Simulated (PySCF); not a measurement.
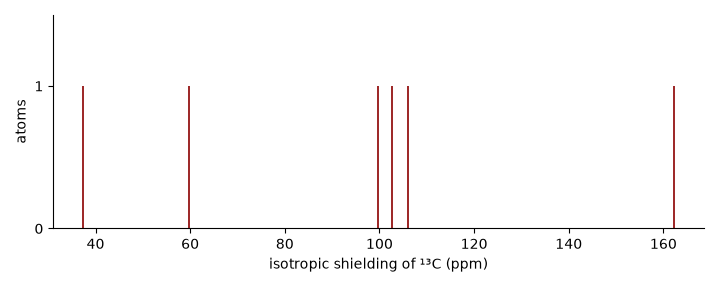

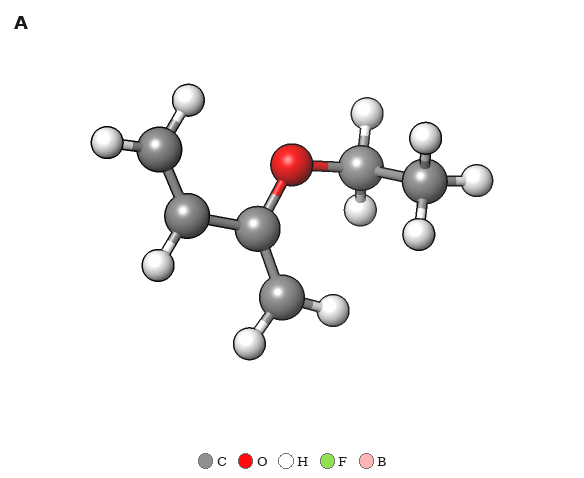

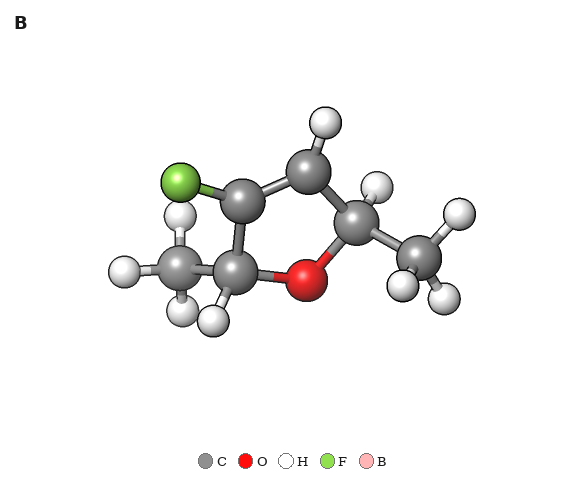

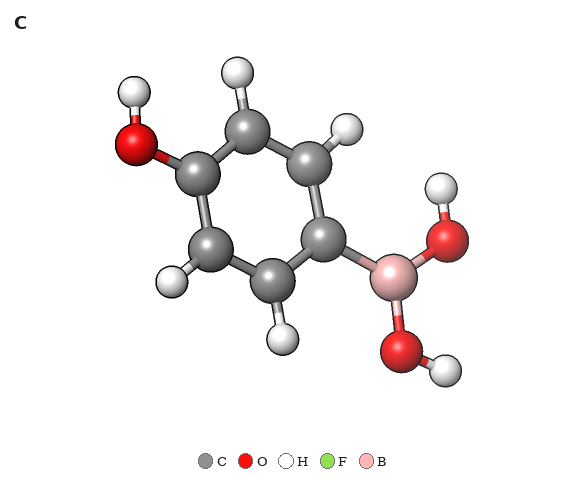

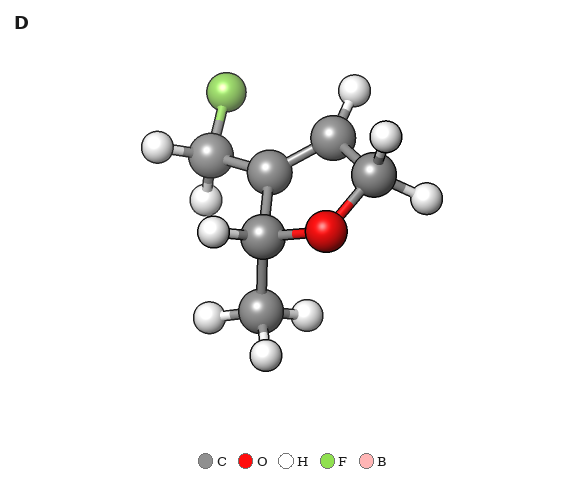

The sticks are computed shieldings of one of the molecules, for one fixed geometry (GFN2-xTB) with near-equal lines merged to their mean. Low shielding means a high chemical shift. Method: GIAO PBE0/pcSseg-1 NMR shielding, non-relativistic, gas phase (PySCF 2.14.0).

Match the spectrum to a structure.

D, `C[C@H]1OCC=C1CF`. Its 6 C atoms give lines at 37.3, 59.8, 99.8, 102.7, 105.9, 162.2 ppm.

The geometry is semi-empirical. Around B such bond lengths and angles can be off by a tenth of an ångström or more and by several degrees, and values that hang on the shape move with them.

Run times: 4 timed runs behind this (PBE0/pcSseg-1 NMR shielding; inputs of 17 atoms) took 21 to 32 s of wall time each, on one thread of various Arm Neoverse processors. The hosts were shared, so the times are rough.
